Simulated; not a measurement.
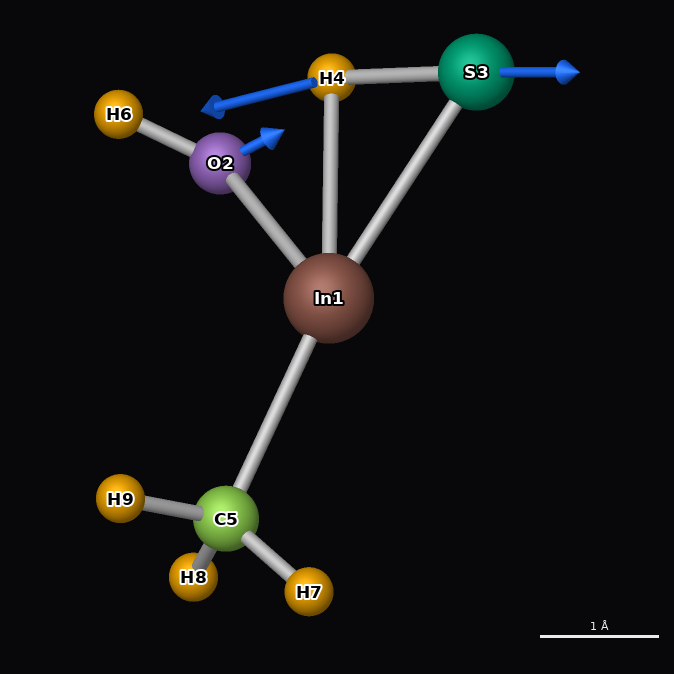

Arrows show the forces on the atoms, 2 Å of arrow for 1 eV/Å; forces under a tenth of the largest aren't drawn. Level of theory: PBE0-D4/def2-SVP.

Question: On which atom is the force largest, and how large is it?

Answer: On H4: 0.62 eV/Å.

Question: Along which bond is the force strongest?

Answer: S3–H4, now 1.620 Å: the forces push its atoms apart, so a first step downhill lengthens it.

List the force components in the frame of the picture (x right, y up, z towards the viewer), in eV/Å.

| atom | Fx | Fy | Fz |
| --- | --- | --- | --- |
| In1 | −0.01 | 0.02 | −0.02 |
| O2 | 0.18 | 0.09 | 0.09 |
| S3 | 0.33 | 0.00 | 0.28 |
| H4 | −0.49 | −0.12 | −0.36 |
| C5 | 0.01 | 0.01 | 0.01 |
| H6 | −0.02 | 0.01 | 0.00 |
| H7 | 0.00 | 0.00 | 0.00 |
| H8 | 0.00 | 0.00 | 0.00 |
| H9 | −0.01 | −0.01 | 0.00 |

Time and hardware: the PBE0-D4/def2-SVP run behind this (9 atoms in its input) took 56 s (wall time) on 4 threads of Arm Neoverse V1. The host was shared, so the time is rough. The program was a development build.
